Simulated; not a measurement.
# Sb: a trial structure relaxed, part 2 of 3

Aim: relax a trial structure of Sb and see where it ends.

DFT PBE, scalar-relativistic, plane waves, PAW. Earlier steps stand in the parts before.

## (4) Final relaxation

The end of the coarse run is made exact in the group found at a tolerance of 0.06 Å and reduced to its primitive cell.

input.yaml

```yaml
crystal:
  lattice:
    - [-2.0007572854, 2.0007572854, 7.5972295438]
    - [2.0007572854, -2.0007572854, 7.5972295438]
    - [2.0007572854, 2.0007572854, -7.5972295438]
  atoms:
    - { symbol: Sb, position: [0.7922482167, 0.7922482167, 0.0] }
    - { symbol: Sb, position: [0.5422482167, 0.0422482167, 0.5] }
    - { symbol: Sb, position: [0.2077517833, 0.2077517833, 0.0] }
    - { symbol: Sb, position: [0.9577517833, 0.4577517833, 0.5] }
basis:
  ecutwfc: 420
kpoints:
  mp_grid: { grid: [16, 16, 16] }
hamiltonian:
  xc: pbe
scf:
  occupations: { method: gaussian, width: 0.1 }
output:
  forces: true
  stress: true
  eigenvalues: true
relax:
  adjacent_minimum: "off"
  f_tol: 0.01
  max_steps: 80
  cell: { stress_tol: 0.05 }
```

Launch:

```sh
$ dft run input.yaml --threads 1 --pin off --max-ram 2560MiB --backend cpu --events-out ev --progress --plain --runs-dir out
```

Standard output:

```text
Warning: RAYON_NUM_THREADS=1 ignored (pool sized by the plan → 1); use --threads N
basis.fft_grid_basis auto: the FFT boxes are laid along the combinations [[1, 0, 1], [0, 1, 1], [0, 0, 1]] of the cell's own vectors, 4.002, 4.002 and 8.107 Å long. The dense box has 27×27×60 points. Along the cell's own vectors, as sized, it would have 60×60×60, 4.94 times as many. Of the 16 symmetry operations that the crystal satisfies within crystal.symmetry.tolerance (time reversal apart; of a slab, those that keep its plane) the dense box along the cell's own vectors carries 16, and the one as laid loses 14 of those. basis.fft_grid_basis: typed keeps the cell's own vectors: state it where this run's energies or levels are differenced outside the engine with another run's, or held beside a run that keeps those vectors.
Engine: dft, x86_64-unknown-linux-gnu
Pseudopotentials: kind: paw
Pseudopotential: Sb, paw, valence charge 15, recommended cutoff 420 eV (normal), Sb.paw
Functional definition: PBE
  parameter kappa = 0.804
  parameter beta = 0.06672455060314922
  exchange = pbe_x(kappa = kappa, mu = beta*pi^2/3)
  correlation = pbe_c(beta = beta)
Crystal: 4 atoms, lattice volume = 121.648 Å³
Basis set: ecut = 420 eV, 2405 PW (Γ), FFT grids on a1+a3, a2+a3, a3, exchange–correlation on 54×54×120 points (8 copies of the dense FFT grid, shifted against one another)
Bands: 36, of which v1, the nominal top of the filled ones, is band 30 counted from 1 (29 counted from 0)
Symmetry: 16 space group operations
Space group: I41/amd (ITA 141), of the structure as read, at distance tolerance 5.0e-5 Å
k-points: 349 of 4096
Non-local potential: Sb, projectors of the file, l = 0: 2, l = 1: 2, l = 2: 2, l = 3: 2
PAW form: soft (Blöchl's): semilocal exchange-correlation on the pseudo side does not see the compensation charge
PAW one-centre angular grid: Sb, 590 points (default); XC on 64 Gauss nodes
Initial density: superposition of atomic densities (neutral atoms: chi_scale 0, normalization atom), corrected by the library's trained network
Initial wavefunctions: pseudopotential atomic-orbital guess
Functional: x = pbe(κ = 0.804, μ = 0.2195149727645171), c = pbe(β = 0.06672455060314922)
SCF iter   1: F=—  HF=-25937.235228 eV  |F-HF|=—  |Δ(HF+E_count)|=         —  Δρ=1.94e-3  dr2=2.64e-3  ethr=1.77e-3  ⟨swp⟩=6.9  Hψ=51507  notcnv=0
preconditioner: auto → Kerker (q_TF=auto, 2.425 Å⁻¹)  [metal: Δε(μ)=0.002 eV  Ē_g=7.528 eV  σ=0.100 eV  W_gap=0.01  n_scr=32 (ndim 8)  ℏωp=15.1 eV  f_vac=0.000  D(μ)=2.23/eV (n_scr^D=12)]
SCF iter   2: F=—  HF=-25937.235020 eV  |F-HF|=—  |Δ(HF+E_count)|=   2.09e-4  Δρ=1.21e-3  dr2=1.17e-3  ethr=4.40e-6  ⟨swp⟩=2.1  Hψ=25637  notcnv=0
SCF iter   3: F=—  HF=-25937.236279 eV  |F-HF|=—  |Δ(HF+E_count)|=   1.26e-3  Δρ=4.54e-4  dr2=1.47e-4  ethr=1.95e-6  ⟨swp⟩=2.1  Hψ=22629  notcnv=0
SCF iter   4: F=—  HF=-25937.236380 eV  |F-HF|=—  |Δ(HF+E_count)|=   1.01e-4  Δρ=2.07e-4  dr2=3.55e-5  ethr=2.45e-7  ⟨swp⟩=2.0  Hψ=15675  notcnv=0
SCF iter   5: F=—  HF=-25937.236369 eV  |F-HF|=—  |Δ(HF+E_count)|=   1.07e-5  Δρ=3.43e-5  dr2=2.10e-6  ethr=5.92e-8  ⟨swp⟩=2.0  Hψ=22645  notcnv=0
SCF iter   6: F=—  HF=-25937.236370 eV  |F-HF|=—  |Δ(HF+E_count)|=   1.22e-6  Δρ=1.92e-5  dr2=2.66e-7  ethr=3.51e-9  ⟨swp⟩=2.0  Hψ=22660  notcnv=0
SCF iter   7: F=-25937.236370 eV  HF=-25937.236370 eV  |F-HF|=2.22e-8  |Δ(HF+E_count)|=   1.23e-7  Δρ=5.12e-6  dr2=3.14e-8  ethr=1.67e-10  ⟨swp⟩=7.5  Hψ=46051  notcnv=0
SCF 1 converged in 7 iterations: F = -25937.236370 eV  dr2 = 3.14e-8
relax step   1: F+E_penalty+E_count = -25937.23637017 eV  Δ(F+E_penalty+E_count) = +0.000e0 eV  max|allowed force component| = 3.767e-2 eV/Å  Δτ_max = 0.0000 Å  P = -0.064 GPa  Ω = 121.648 Å³  (7 SCF iters, dr2 threshold 1.00e-7 eV, accepted)
Crystal: 4 atoms, lattice volume = 121.552 Å³
Basis set: ecut = 420 eV, 2373 PW (Γ), FFT grids on a1+a3, a2+a3, a3, exchange–correlation on 54×54×120 points (8 copies of the dense FFT grid, shifted against one another)
Initial density: handed on by an earlier stage of this run
Initial wavefunctions: those handed on with the density
iter 1 solved again at ethr=3.64e-7 eV; its pass at ethr=3.10e-3 eV (dr2=2.19e-4 eV) is discarded
SCF iter   1: F=—  HF=-25937.241056 eV  |F-HF|=—  |Δ(HF+E_count)|=         —  Δρ=4.28e-4  dr2=1.88e-4  ethr=3.64e-7  ⟨swp⟩=2.5  Hψ=71949  notcnv=0
preconditioner: auto → Kerker (q_TF=auto, 2.425 Å⁻¹)  [metal: Δε(μ)=0.000 eV  Ē_g=7.539 eV  σ=0.100 eV  W_gap=0.00  n_scr=32 (ndim 8)  ℏωp=15.1 eV  f_vac=0.000  D(μ)=2.37/eV (n_scr^D=12)]
SCF iter   2: F=—  HF=-25937.241060 eV  |F-HF|=—  |Δ(HF+E_count)|=   4.28e-6  Δρ=2.78e-4  dr2=8.94e-5  ethr=3.13e-7  ⟨swp⟩=1.0  Hψ=12564  notcnv=0
SCF iter   3: F=—  HF=-25937.241059 eV  |F-HF|=—  |Δ(HF+E_count)|=   7.15e-7  Δρ=3.36e-5  dr2=2.38e-6  ethr=1.49e-7  ⟨swp⟩=2.4  Hψ=15750  notcnv=0
SCF iter   4: F=-25937.241059 eV  HF=-25937.241059 eV  |F-HF|=3.24e-8  |Δ(HF+E_count)|=   1.35e-8  Δρ=9.19e-6  dr2=1.72e-7  ethr=6.67e-10  ⟨swp⟩=6.8  Hψ=54641  notcnv=0
SCF 2 converged in 4 iterations: F = -25937.241059 eV  dr2 = 1.72e-7
relax step   2: F+E_penalty+E_count = -25937.24105931 eV  Δ(F+E_penalty+E_count) = -4.689e-3 eV  max|allowed force component| = 4.076e-2 eV/Å  Δτ_max = 0.0004 Å  P = +0.073 GPa  Ω = 121.552 Å³  energy of the carried Pulay correction = +1.970e-5 eV  (4 SCF iters, dr2 threshold 4.00e-7 eV, accepted)
Crystal: 4 atoms, lattice volume = 122.935 Å³
Basis set: ecut = 420 eV, 2415 PW (Γ), FFT grids on a1+a3, a2+a3, a3, exchange–correlation on 54×54×120 points (8 copies of the dense FFT grid, shifted against one another)
iter 1 solved again at ethr=2.02e-6 eV; its pass at ethr=3.10e-3 eV (dr2=1.21e-3 eV) is discarded
SCF iter   1: F=—  HF=-25937.240457 eV  |F-HF|=—  |Δ(HF+E_count)|=         —  Δρ=1.23e-3  dr2=1.24e-3  ethr=2.02e-6  ⟨swp⟩=2.4  Hψ=73880  notcnv=0
preconditioner: auto → Kerker (q_TF=auto, 2.421 Å⁻¹)  [metal: Δε(μ)=0.010 eV  Ē_g=7.515 eV  σ=0.100 eV  W_gap=0.06  n_scr=34 (ndim 8)  ℏωp=15.0 eV  f_vac=0.000  D(μ)=2.27/eV (n_scr^D=12)]
SCF iter   2: F=—  HF=-25937.240452 eV  |F-HF|=—  |Δ(HF+E_count)|=   4.76e-6  Δρ=7.73e-4  dr2=4.98e-4  ethr=2.02e-6  ⟨swp⟩=1.0  Hψ=12564  notcnv=0
SCF iter   3: F=—  HF=-25937.240483 eV  |F-HF|=—  |Δ(HF+E_count)|=   3.01e-5  Δρ=7.81e-5  dr2=9.73e-6  ethr=8.29e-7  ⟨swp⟩=2.3  Hψ=21450  notcnv=0
SCF iter   4: F=—  HF=-25937.240489 eV  |F-HF|=—  |Δ(HF+E_count)|=   6.50e-6  Δρ=2.12e-5  dr2=1.01e-6  ethr=1.62e-8  ⟨swp⟩=2.0  Hψ=15202  notcnv=0
SCF iter   5: F=-25937.240489 eV  HF=-25937.240489 eV  |F-HF|=3.11e-8  |Δ(HF+E_count)|=   6.52e-8  Δρ=6.38e-6  dr2=7.04e-8  ethr=3.89e-10  ⟨swp⟩=6.7  Hψ=50197  notcnv=0
SCF 3 converged in 5 iterations: F = -25937.240489 eV  dr2 = 7.04e-8
relax step   3: F+E_penalty+E_count = -25937.24048912 eV  Δ(F+E_penalty+E_count) = +5.702e-4 eV  max|allowed force component| = 8.759e-2 eV/Å  Δτ_max = 0.0281 Å  P = -0.081 GPa  Ω = 122.935 Å³  energy of the carried Pulay correction = -2.644e-4 eV  (5 SCF iters, dr2 threshold 2.34e-7 eV, rejected (line search))
Crystal: 4 atoms, lattice volume = 122.088 Å³
iter 1 solved again at ethr=8.53e-7 eV; its pass at ethr=3.10e-3 eV (dr2=5.12e-4 eV) is discarded
SCF iter   1: F=—  HF=-25937.243203 eV  |F-HF|=—  |Δ(HF+E_count)|=         —  Δρ=7.91e-4  dr2=5.22e-4  ethr=8.53e-7  ⟨swp⟩=2.2  Hψ=69828  notcnv=0
preconditioner: auto → Kerker (q_TF=auto, 2.424 Å⁻¹)  [metal: Δε(μ)=0.003 eV  Ē_g=7.528 eV  σ=0.100 eV  W_gap=0.02  n_scr=32 (ndim 8)  ℏωp=15.0 eV  f_vac=0.000  D(μ)=2.43/eV (n_scr^D=12)]
SCF iter   2: F=—  HF=-25937.243186 eV  |F-HF|=—  |Δ(HF+E_count)|=   1.67e-5  Δρ=4.93e-4  dr2=2.05e-4  ethr=8.53e-7  ⟨swp⟩=1.0  Hψ=12564  notcnv=0
SCF iter   3: F=—  HF=-25937.243188 eV  |F-HF|=—  |Δ(HF+E_count)|=   2.13e-6  Δρ=4.76e-5  dr2=3.18e-6  ethr=3.41e-7  ⟨swp⟩=2.9  Hψ=21720  notcnv=0
SCF iter   4: F=—  HF=-25937.243195 eV  |F-HF|=—  |Δ(HF+E_count)|=   6.78e-6  Δρ=1.31e-5  dr2=3.30e-7  ethr=5.30e-9  ⟨swp⟩=2.0  Hψ=15268  notcnv=0
SCF iter   5: F=—  HF=-25937.243195 eV  |F-HF|=—  |Δ(HF+E_count)|=   6.77e-8  Δρ=3.95e-6  dr2=3.19e-8  ethr=5.50e-10  ⟨swp⟩=3.0  Hψ=23594  notcnv=0
SCF iter   6: F=—  HF=-25937.243195 eV  |F-HF|=—  |Δ(HF+E_count)|=   1.40e-8  Δρ=1.49e-6  dr2=5.13e-9  ethr=5.32e-11  ⟨swp⟩=2.0  Hψ=16082  notcnv=0
SCF iter   7: F=—  HF=-25937.243195 eV  |F-HF|=—  |Δ(HF+E_count)|=   1.93e-9  Δρ=5.03e-7  dr2=5.56e-10  ethr=8.56e-12  ⟨swp⟩=2.1  Hψ=16820  notcnv=0
SCF iter   8: F=—  HF=-25937.243195 eV  |F-HF|=—  |Δ(HF+E_count)|=  9.82e-11  Δρ=1.94e-7  dr2=6.51e-11  ethr=1.00e-12  ⟨swp⟩=2.1  Hψ=21429  notcnv=0
SCF iter   9: F=-25937.243195 eV  HF=-25937.243195 eV  |F-HF|=7.28e-12  |Δ(HF+E_count)|=  7.28e-12  Δρ=5.70e-8  dr2=5.07e-12  ethr=1.00e-12  ⟨swp⟩=4.6  Hψ=38873  notcnv=0
SCF 4 converged in 9 iterations: F = -25937.243195 eV  dr2 = 5.07e-12
relax step   4: F+E_penalty+E_count = -25937.24319535 eV  Δ(F+E_penalty+E_count) = -2.136e-3 eV  max|allowed force component| = 1.007e-2 eV/Å  Δτ_max = 0.0082 Å  P = -0.015 GPa  Ω = 122.088 Å³  energy of the carried Pulay correction = -9.063e-5 eV  (9 SCF iters, accepted)
Crystal: 4 atoms, lattice volume = 122.212 Å³
Basis set: ecut = 420 eV, 2407 PW (Γ), FFT grids on a1+a3, a2+a3, a3, exchange–correlation on 54×54×120 points (8 copies of the dense FFT grid, shifted against one another)
iter 1 solved again at ethr=1.60e-7 eV; its pass at ethr=3.10e-3 eV (dr2=9.60e-5 eV) is discarded
SCF iter   1: F=—  HF=-25937.243715 eV  |F-HF|=—  |Δ(HF+E_count)|=         —  Δρ=3.21e-4  dr2=9.02e-5  ethr=1.60e-7  ⟨swp⟩=2.9  Hψ=68581  notcnv=0
preconditioner: auto → Kerker (q_TF=auto, 2.423 Å⁻¹)  [metal: Δε(μ)=0.011 eV  Ē_g=7.529 eV  σ=0.100 eV  W_gap=0.06  n_scr=34 (ndim 8)  ℏωp=15.0 eV  f_vac=0.000  D(μ)=2.42/eV (n_scr^D=12)]
SCF iter   2: F=—  HF=-25937.243722 eV  |F-HF|=—  |Δ(HF+E_count)|=   6.46e-6  Δρ=2.04e-4  dr2=3.88e-5  ethr=1.50e-7  ⟨swp⟩=1.0  Hψ=12564  notcnv=0
SCF iter   3: F=—  HF=-25937.243724 eV  |F-HF|=—  |Δ(HF+E_count)|=   1.93e-6  Δρ=2.39e-5  dr2=1.31e-6  ethr=6.47e-8  ⟨swp⟩=2.0  Hψ=20747  notcnv=0
SCF iter   4: F=—  HF=-25937.243724 eV  |F-HF|=—  |Δ(HF+E_count)|=   1.94e-7  Δρ=5.78e-6  dr2=8.11e-8  ethr=2.19e-9  ⟨swp⟩=2.0  Hψ=15497  notcnv=0
SCF iter   5: F=-25937.243724 eV  HF=-25937.243724 eV  |F-HF|=1.27e-9  |Δ(HF+E_count)|=   1.69e-9  Δρ=1.93e-6  dr2=4.56e-9  ethr=5.45e-11  ⟨swp⟩=5.7  Hψ=43155  notcnv=0
SCF 5 converged in 5 iterations: F = -25937.243724 eV  dr2 = 4.56e-9
relax step   5: F+E_penalty+E_count = -25937.24372402 eV  Δ(F+E_penalty+E_count) = -5.287e-4 eV  max|allowed force component| = 4.355e-3 eV/Å  Δτ_max = 0.0038 Å  P = +0.044 GPa  Ω = 122.212 Å³  energy of the carried Pulay correction = -1.162e-4 eV  (5 SCF iters, dr2 threshold 3.27e-8 eV, accepted)
Crystal: 4 atoms, lattice volume = 122.331 Å³
iter 1 solved again at ethr=5.16e-9 eV; its pass at ethr=3.10e-3 eV (dr2=3.09e-6 eV) is discarded
SCF iter   1: F=—  HF=-25937.243727 eV  |F-HF|=—  |Δ(HF+E_count)|=         —  Δρ=4.28e-5  dr2=1.93e-6  ethr=5.16e-9  ⟨swp⟩=3.0  Hψ=66880  notcnv=0
preconditioner: auto → Kerker (q_TF=auto, 2.423 Å⁻¹)  [metal: Δε(μ)=0.010 eV  Ē_g=7.524 eV  σ=0.100 eV  W_gap=0.06  n_scr=34 (ndim 8)  ℏωp=15.0 eV  f_vac=0.000  D(μ)=2.42/eV (n_scr^D=12)]
SCF iter   2: F=—  HF=-25937.243734 eV  |F-HF|=—  |Δ(HF+E_count)|=   6.90e-6  Δρ=2.72e-5  dr2=8.93e-7  ethr=3.21e-9  ⟨swp⟩=1.0  Hψ=12564  notcnv=0
SCF iter   3: F=—  HF=-25937.243734 eV  |F-HF|=—  |Δ(HF+E_count)|=   2.05e-8  Δρ=4.40e-6  dr2=4.54e-8  ethr=1.49e-9  ⟨swp⟩=2.0  Hψ=16045  notcnv=0
SCF iter   4: F=-25937.243734 eV  HF=-25937.243734 eV  |F-HF|=9.46e-11  |Δ(HF+E_count)|=  2.62e-10  Δρ=1.26e-6  dr2=2.91e-9  ethr=1.64e-11  ⟨swp⟩=5.5  Hψ=43307  notcnv=0
SCF 6 converged in 4 iterations: F = -25937.243734 eV  dr2 = 2.91e-9
relax step   6: F+E_penalty+E_count = -25937.24373395 eV  Δ(F+E_penalty+E_count) = -9.934e-6 eV  max|allowed force component| = 7.178e-4 eV/Å  Δτ_max = 0.0002 Å  P = +0.007 GPa  Ω = 122.331 Å³  energy of the carried Pulay correction = -1.407e-4 eV  (4 SCF iters, dr2 threshold 9.81e-9 eV, accepted)
Initial wavefunctions: pseudopotential atomic-orbital guess (no wavefunctions were taken with the density)
iter 1 solved again at ethr=3.31e-7 eV; its pass at ethr=3.10e-3 eV (dr2=1.99e-4 eV) is discarded
SCF iter   1: F=—  HF=-25937.243849 eV  |F-HF|=—  |Δ(HF+E_count)|=         —  Δρ=2.31e-5  dr2=7.28e-8  ethr=3.31e-7  ⟨swp⟩=3.0  Hψ=80996  notcnv=0
eigensolver tolerance schedule: the retry pair's looser diagonalisation over-reported the residual by 2725.45 of it (diagonalisation noise at 0.41 of the residual, at the tolerance the schedule requests for it); recorded, not acted on — ethr = c·dr2/N_el stays at c = 1.0e-1
SCF iter   2: F=—  HF=-25937.243857 eV  |F-HF|=—  |Δ(HF+E_count)|=   7.53e-6  Δρ=1.23e-5  dr2=2.13e-8  ethr=1.21e-10  ⟨swp⟩=2.7  Hψ=24612  notcnv=0
SCF iter   3: F=—  HF=-25937.243857 eV  |F-HF|=—  |Δ(HF+E_count)|=   1.41e-7  Δρ=1.16e-6  dr2=7.04e-10  ethr=3.55e-11  ⟨swp⟩=2.2  Hψ=19945  notcnv=0
SCF iter   4: F=—  HF=-25937.243857 eV  |F-HF|=—  |Δ(HF+E_count)|=  6.77e-10  Δρ=3.30e-7  dr2=1.64e-10  ethr=1.17e-12  ⟨swp⟩=3.0  Hψ=23555  notcnv=0
SCF iter   5: F=-25937.243857 eV  HF=-25937.243857 eV  |F-HF|=7.28e-12  |Δ(HF+E_count)|=  5.09e-11  Δρ=9.23e-8  dr2=1.57e-11  ethr=1.00e-12  ⟨swp⟩=5.4  Hψ=42164  notcnv=0
SCF 7 converged in 5 iterations: F = -25937.243857 eV  dr2 = 1.57e-11
relax step   7: F+E_penalty+E_count = -25937.24385711 eV  Δ(F+E_penalty+E_count) = -1.232e-4 eV  max|allowed force component| = 7.047e-4 eV/Å  Δτ_max = 0.0000 Å  P = +0.007 GPa  Ω = 122.331 Å³  stress off target by 7.48e-3 GPa  SCF on the basis re-selected at this cell (its energy is not comparable with the rows above)  (5 SCF iters)
basis re-selected at this cell: Δ(F+E_penalty+E_count) = -1.232e-4 eV, ΔP = -0.001 GPa vs the last step (what re-selecting the basis moved, of the pressure what is left beyond the Pulay correction that the steps carried, after the strain that the cell walked since its last selection, with what the two solves' SCF thresholds leave and, on support functions, any second-order correction that the steps lacked; it is no measure of the basis error at this ecutwfc). This SCF's stress stands 7.48e-3 GPa from its target on what of the cell is left free (relax.cell.stress_tol is 5.00e-2 GPa) and its largest allowed force component is 7.05e-4 eV/Å (relax.f_tol is 1.00e-2 eV/Å): within both
SCF converged after 5 iterations
Free energy (F): -25937.243857 eV
Harris-Foulkes:  -25937.243857 eV  (|F-HF|=7.28e-12)
Internal energy: -25937.231735 eV  (E = F + TS)
E sigma→0 (E₀):  -25937.237796 eV
Entropy (-TS):   -0.012122 eV (-3.030 meV/atom)
Fermi energy:    9.587103 eV
--- Per-component energies (eV) ---
  E_band       = -687.486706
  E_kinetic    = 825.517563
  E_local      = -6411.979075  (includes V_loc(G=0)·N_el)
  E_nonlocal   = 1447.279793
  E_hartree    = 2905.081417
  E_xc         = -552.942343
  E_vxc        = -383.823838  (∫ρ·V_xc dr)
  E_paw        = -18299.663430  (= ΣΔE_a)
  E_vpaw       = -1974.644014  (= ΣTr[D̂ρ^β])
  E_aug_tail   = -0.000006  (compensation charges beyond the density's cutoff)
  E_ewald      = -5850.525655
  E_smearing   = -0.012122  (= −TS)
  E_closure    = -0.000000  (closes the sum)
  Σ components = -25937.243857   (vs F -25937.243857, Δ=0.00e0)
--- Forces (eV/Å), atoms counted from 1 ---
  atom   1  Sb    -0.00000000    -0.00000000     0.00070466
  atom   2  Sb     0.00000000     0.00000000     0.00070466
  atom   3  Sb    -0.00000000     0.00000000    -0.00070466
  atom   4  Sb     0.00000000     0.00000000    -0.00070466
  max |Σ_I F_I| component: 8.67e-18 eV/Å
--- Stress (GPa, compression-positive) ---
        0.006039       0.000000       0.000000
        0.000000       0.006039      -0.000000
        0.000000       0.000000       0.007476
  P = ⅓ Tr σ = 0.0065 GPa (0.065 kbar)
--- Band table (eV; the first three rows and the last of 349) ---
  k-point 0: bands = ["-19.5364", "-19.5280", "-19.5081", "-19.5032", "-19.4849", "-19.4849", "-19.4604", "-19.4604", "-19.4567", "-19.4552", "-19.4302", "-19.4282", "-19.4218", "-19.4218", "-19.4157", "-19.4118", "-19.3986", "-19.3986", "-19.3740", "-19.3659", "-2.6823", "-1.3689", "1.0984", "4.4335", "7.8047", "7.8047", "7.9031", "7.9550", "7.9550", "8.2618", "10.9550", "11.1771", "13.0788", "13.0788", "13.2675", "13.6648"]
  k-point 1: bands = ["-19.5364", "-19.5284", "-19.5061", "-19.5027", "-19.4899", "-19.4824", "-19.4659", "-19.4599", "-19.4518", "-19.4503", "-19.4346", "-19.4333", "-19.4235", "-19.4179", "-19.4168", "-19.4117", "-19.3986", "-19.3943", "-19.3734", "-19.3654", "-2.6105", "-1.2972", "1.1153", "4.1894", "7.1154", "7.5192", "7.5501", "8.0480", "8.1846", "9.2873", "11.0832", "11.0954", "12.9006", "12.9379", "13.2707", "13.4300"]
  k-point 2: bands = ["-19.5358", "-19.5289", "-19.5005", "-19.5001", "-19.4984", "-19.4765", "-19.4722", "-19.4590", "-19.4461", "-19.4441", "-19.4427", "-19.4392", "-19.4259", "-19.4220", "-19.4130", "-19.4110", "-19.3992", "-19.3867", "-19.3721", "-19.3649", "-2.3960", "-1.0835", "1.1551", "3.6373", "6.3738", "6.9703", "6.9724", "8.3683", "8.5918", "10.4760", "10.5530", "11.3083", "12.3849", "12.7950", "12.9431", "12.9731"]
  k-point 348: bands = ["-19.5323", "-19.5323", "-19.5068", "-19.5068", "-19.4871", "-19.4871", "-19.4495", "-19.4495", "-19.4487", "-19.4487", "-19.4383", "-19.4383", "-19.4354", "-19.4354", "-19.4109", "-19.4109", "-19.3936", "-19.3936", "-19.3698", "-19.3698", "-2.1913", "-2.1913", "2.7481", "2.7481", "7.3857", "7.3857", "8.1422", "8.1422", "8.6252", "8.6252", "11.4755", "11.4755", "11.8389", "11.8389", "13.1440", "13.1440"]
--- Relaxed structure (6 steps of the walk, 5 accepted, 1 SCFs on fresh bases) ---
  F+E_penalty+E_count = -25937.24385711 eV   max|allowed force component| = 7.047e-4 eV/Å   (the final SCF, on the basis selected at the relaxed cell)
  cell:  # Å, volume = 122.3314 Å³
    - [-1.9805842811144556, 1.9805842811144556, 7.796346907492811]
    - [1.9805842811144556, -1.9805842811144556, 7.796346907492811]
    - [1.9805842811144556, 1.9805842811144556, -7.796346907492811]
  atoms:
    - { symbol: Sb, position: [0.7914421320169414, 0.7914421320169414, 4.0633084387628967e-35] }
    - { symbol: Sb, position: [0.5414421320169414, 0.041442132016941365, 0.49999999999999994] }
    - { symbol: Sb, position: [0.20855786798305864, 0.20855786798305864, -4.745827059807465e-35] }
    - { symbol: Sb, position: [0.9585578679830586, 0.45855786798305864, 0.49999999999999994] }
```

Wall time 17 min (1 thread of Intel Xeon at 2.50GHz (Skylake/Cascade Lake), shared host); peak memory 1.2 GiB.

The steps of the relaxation:

```csv
step,energy from step 1 (eV/cell),largest force component (eV/Å),pressure (GPa),volume (Å³)
1,0.0000,0.0377,-0.06,121.65
2,-0.0047,0.0408,0.07,121.55
3,-0.0041,0.0876,-0.08,122.93
4,-0.0068,0.0101,-0.02,122.09
5,-0.0074,0.0044,0.04,122.21
6,-0.0074,0.0007,0.01,122.33
7,-0.0075,0.0007,0.01,122.33
```

Step 1 is the start. Step 7 repeats the geometry before it on a plane-wave basis chosen anew for that cell, so its energy need not be comparable with the rows above. Step 3 was tried and not accepted.

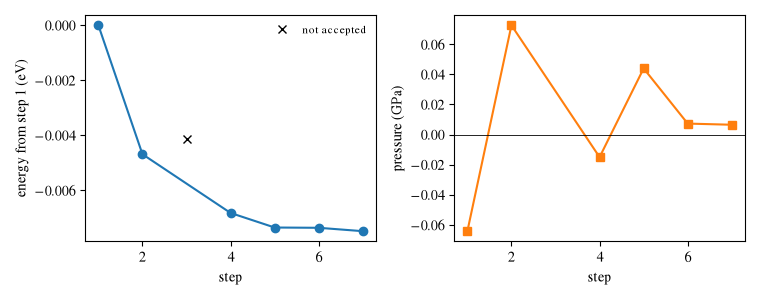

Energy and pressure along the relaxation.

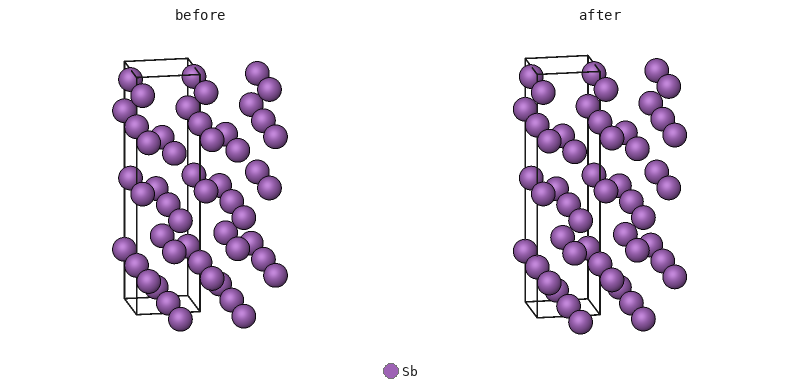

Before and after, at one scale.

Lengths and angles in the start's conventional setting:

|  | before | after | change |
| --- | --- | --- | --- |
| a (Å) | 4.002 | 3.961 | -1.0 % |
| b (Å) | 4.002 | 3.961 | -1.0 % |
| c (Å) | 15.194 | 15.593 | +2.6 % |
| volume (Å³/atom) | 30.41 | 30.58 | +0.6 % |
| shortest distance (Å) | 3.107 | 3.085 | -0.7 % |
| space group (0.01 Å) | I4_1/amd | I4_1/amd | same |

Forces and stress were held to the start's 16 operations: a distortion of lower symmetry was not tested.

(Continued in part 3 of 3.)
